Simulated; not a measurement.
**Single-point calculation of C$_{4}$H$_{6}$S (charge +1)**

C$_{4}$H$_{6}$S (2,5-dihydrothiophene), charge +1, multiplicity 2, computed with SVWN5/6-31G*, UKS.

The geometry is that of the parent species in another charge or spin state. The geometry comes from this level: PBE0-D4/def2-TZVP.

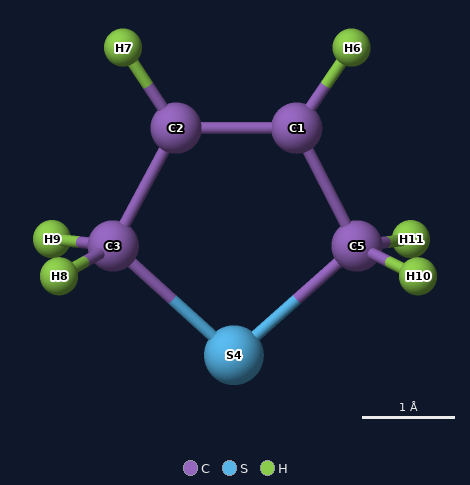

The structure (ball-and-stick view, seen at a tilt; atoms are numbered from 1 in the order of the input).

The input:
```yaml
crystal:
  periodic: [false, false, false]
  atoms:
    - {symbol: C, position_ang: [0.296770, 1.008890, -0.199060]}
    - {symbol: C, position_ang: [0.410020, 0.329960, 0.931960]}
    - {symbol: C, position_ang: [-0.090630, -1.075180, 0.931040]}
    - {symbol: S, position_ang: [-0.722310, -1.370020, -0.750060]}
    - {symbol: C, position_ang: [-0.319610, 0.297940, -1.356520]}
    - {symbol: H, position_ang: [0.627710, 2.036170, -0.309910]}
    - {symbol: H, position_ang: [0.842390, 0.748930, 1.834540]}
    - {symbol: H, position_ang: [0.705260, -1.789120, 1.163490]}
    - {symbol: H, position_ang: [-0.890310, -1.220880, 1.663500]}
    - {symbol: H, position_ang: [0.368070, 0.232880, -2.205080]}
    - {symbol: H, position_ang: [-1.227380, 0.800440, -1.703890]}
basis:
  gaussian:
    orbitals: 6-31G_st_-spherical.json
total_charge: 1
magnetization:
  spin_polarized: true
  initial_magnetization: 1
hamiltonian:
  xc: {name: SVWN5}
accuracy: high
output: {orbitals: {seedname: orbitals}}
```

Run on 1 thread of Arm Neoverse V2, 24 GiB of memory available, shared host.

Launch command:
```bash
dft run job.yaml --threads 1 --pin off --max-ram 3480MiB --events-out events.jsonl --progress --plain --runs-dir runs
```

Output:
```
Functional definition: SVWN5
  name "SVWN5"
  exchange = slater_x
  correlation = vwn5_c
2142 factors; integrals over basis functions are off by at most 3.7e-9 eV
mean field evaluation 1: about -14975.8421 eV, gradient 6.0e1 eV
mean field evaluation 2: about -14926.7045 eV, gradient 1.1e2 eV
mean field evaluation 4: about -14990.1210 eV, gradient 2.5e1 eV
mean field evaluation 8: about -14994.8229 eV, gradient 1.5e-1 eV
mean field evaluation 16: about -14994.8094 eV, gradient 1.0e-4 eV
mean field -14994.80938943 eV, -551.0490812148 hartree, gradient 8.1e-9 eV, S^2 0.750849; 1 other end points of the search recorded, 0 dependent functions left out
reference -14994.80939193 eV, -551.0490813066 hartree; 23, 22 occupied and 63, 64 virtual orbitals, 2142 factors
Total energy: -14994.80939193 eV, -551.0490813066 hartree
```

Results in brief:

| quantity | value |
| --- | --- |
| outcome | converged |
| total energy | −551.049081 hartree |
| basis functions | 86 |
| ⟨S²⟩ | 0.751 |
| SCF solution under orbital rotations | stable |
| HOMO (either spin) | −11.82 eV |
| LUMO (either spin) | −11.29 eV |
| wall time | 6 s |
| peak memory | 0.27 GiB |
